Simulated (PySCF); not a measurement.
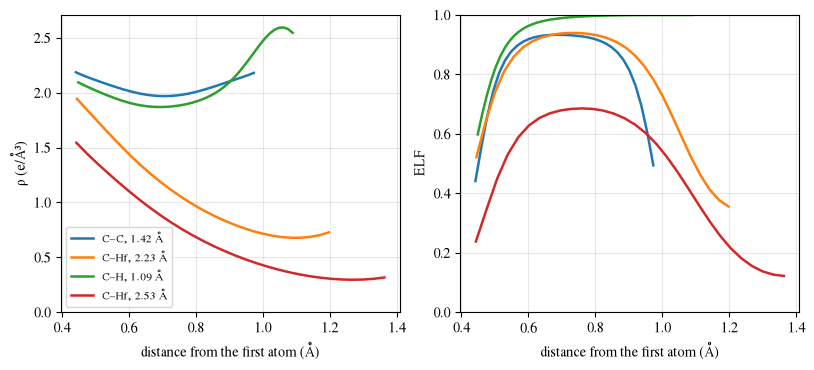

C8H14Hf (HfCpMe3). Electron density and ELF along straight lines between neighbouring atoms. The curves leave out the atomic cores.

Geometry: PBE0-D3(BJ)/def2-SVP; core potentials replace the inner electrons of Hf.

All numbers below come from PBE0/def2-SVPD, SCF density, gas phase, scalar-relativistic core potentials on the heavy atoms (PySCF).

Input file:

```
{"job": {"kind": "uv", "xc": "PBE0", "basis": "def2-SVPD", "ip": false, "nstates": 10}, "charge": 0, "multiplicity": 1}
Hf     0.001731     0.002517    -0.433211
C      0.669662    -1.009430     1.793199
C     -0.745985    -0.992495     1.777186
C     -1.162046     0.361599     1.789945
C     -0.005989     1.177459     1.814595
C      1.129063     0.328902     1.815858
H      1.298267    -1.900036     1.772754
H     -1.397517    -1.864639     1.759838
H     -2.192433     0.716325     1.769848
H      0.006385     2.266915     1.821623
H      2.170279     0.647975     1.831121
C      2.055366     0.020928    -1.292747
H      2.603567     0.959628    -1.093661
H      1.950982    -0.062247    -2.393431
H      2.704356    -0.810610    -0.966366
C     -1.013053     1.781086    -1.306938
H     -2.076437     1.877118    -1.024418
H     -0.977956     1.678643    -2.410004
H     -0.522817     2.739220    -1.057779
C     -1.020575    -1.751492    -1.347547
H     -2.091950    -1.822930    -1.087510
H     -0.560887    -2.726440    -1.106205
H     -0.964743    -1.628318    -2.447877
```

Command:

```sh
OMP_NUM_THREADS=1 python probes_run.py task.json out
```

What can be read from the curves?

Answer. C–C (1.42 Å): ρ at the midpoint is about 2 e/Å³; the ELF peaks at about 0.95 between the atoms: localised, covalent bonding.
C–Hf (2.23 Å): the density is about 0.68 e/Å³ at the midpoint; the ELF peaks at about 0.95 in the valence shell of C, 0.7 Å from its nucleus, and is about 0.45 at the midpoint.
C–H (1.09 Å): ρ at the midpoint is about 2 e/Å³; the ELF climbs to about 1 towards the hydrogen, as it does in any bond to H (a covalent bond by its length).
C–Hf (2.53 Å): ρ is about 0.29 e/Å³ halfway; the ELF peaks at about 0.70 in the valence shell of C, 0.8 Å from its nucleus, and is about 0.15 at the midpoint.

Run time: the TDDFT PBE0/def2-SVPD run behind this (23 atoms in its input) needed 2.1 min of wall time on one thread of Arm Neoverse V1, with a peak memory of 1.5 GiB. The host was shared with other jobs.
